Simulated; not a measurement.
C2HF5O

```xyz
9

C    -1.6946    0.5791   -0.3554
C    -1.0279   -0.2705   -1.4536
F    -0.9667    0.4706    0.7723
F    -1.6363    1.8742   -0.7199
F    -1.0189   -1.5472   -1.1013
F    -1.6880   -0.1418   -2.5947
F     0.2212    0.1335   -1.6332
O    -2.9547    0.1638   -0.1806
H    -3.3690    0.7002    0.5094
```

Geometry: PBE0-D4/def2-SVP.

Level of theory: isolated molecule in a Gaussian basis; Kohn-Sham density functional theory, functional PBE0.

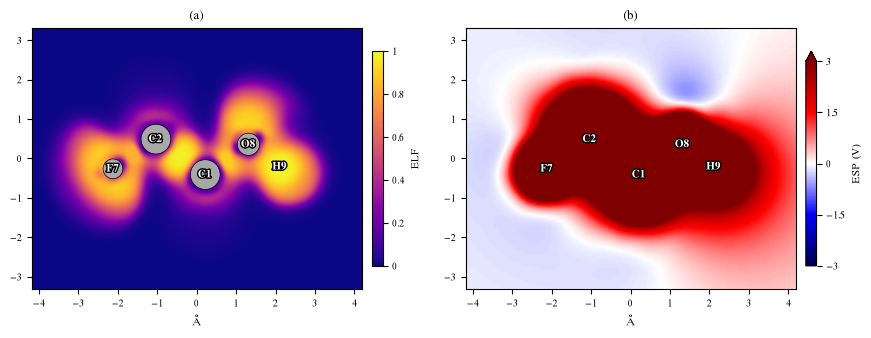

Figure 1. (a) electron localisation function; (b) electrostatic potential on the plane of atoms C1, O8 and H9. Grey discs cover the atomic cores in the ELF map.

### Interpret the plot.

- Atoms in the plane: C, F, O and H.
- C–F (1.33 Å): the ELF peaks at about 0.85 between the atoms (a polar covalent bond).
- C–O (1.34 Å): the ELF peaks at about 0.90 between the atoms (a shared but strongly polarised pair).
- C–C (1.54 Å): the ELF peaks at about 1 between the atoms: a covalent bond.
- O–H (0.97 Å): the ELF climbs to about 1 towards the hydrogen, as it does in any bond to H; an ordinary covalent bond to hydrogen.
- The ELF also peaks beside F7 and O8, away from the bonds: lone-pair regions.
- In this plane, outside the dense part of the molecule, the potential is most negative (−0.6 V) near O8.

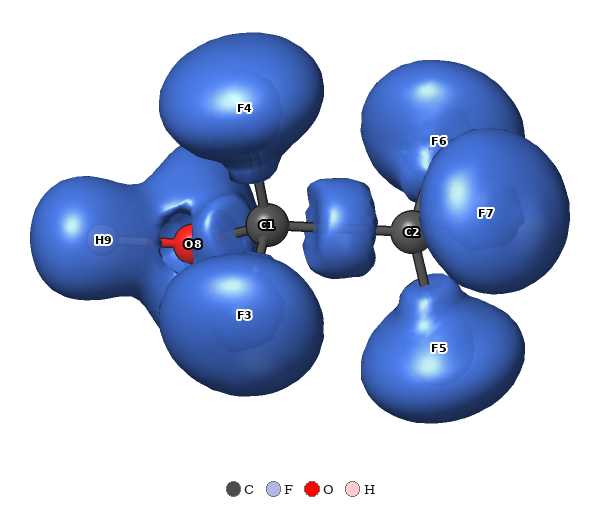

Figure 2. Isosurface of the ELF at 0.75 (blue), seen from one side. Core shells and regions of very low density are left out.

### Where are the electrons localised?

The surface consists of one region between bonded C–C atoms (shared pairs), five regions on F in which the atom's valence shell and bonds are merged and one joined region spread over several atoms (H, O), in which their bonds and any lone pairs are merged. Along the contacts the grid gives the following. C–F (1.32 Å): the ELF peaks at about 0.85 between the atoms; a polar covalent bond.

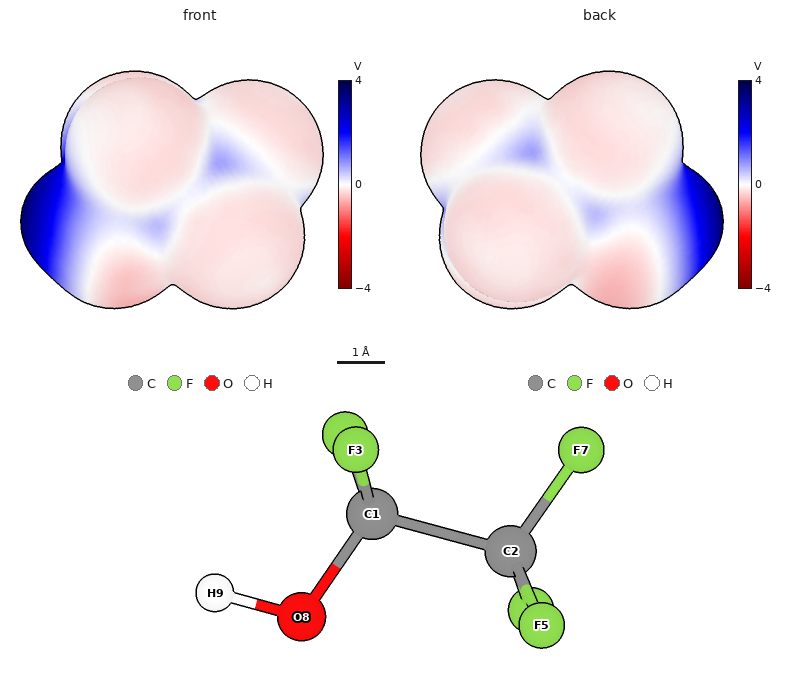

Figure 3. The molecular electrostatic potential painted on the density surface at 0.002 e/bohr³, seen from the front and from behind; red is negative and blue positive. The bare structure is drawn below in the same view.

### Where is the surface potential most negative and most positive?

The most negative region (about −0.6 V, or −14 kcal/mol for a unit charge) lies over O8, the most positive (about +3.5 V, or +81 kcal/mol for a unit charge) over H9.

### What dipole moment does the calculation give?

Its dipole moment is 2.10 D.

Time and hardware: the run behind this (9 atoms in its input) took 11 s of wall time on 2 threads of AMD EPYC 7R43 (Zen 3). Command: `dft run input.yaml --threads 2 --pin off --max-ram 5220MiB --events-out events.jsonl --progress --plain --runs-dir runs`. The host was shared, so the time is rough. The program was a development build.
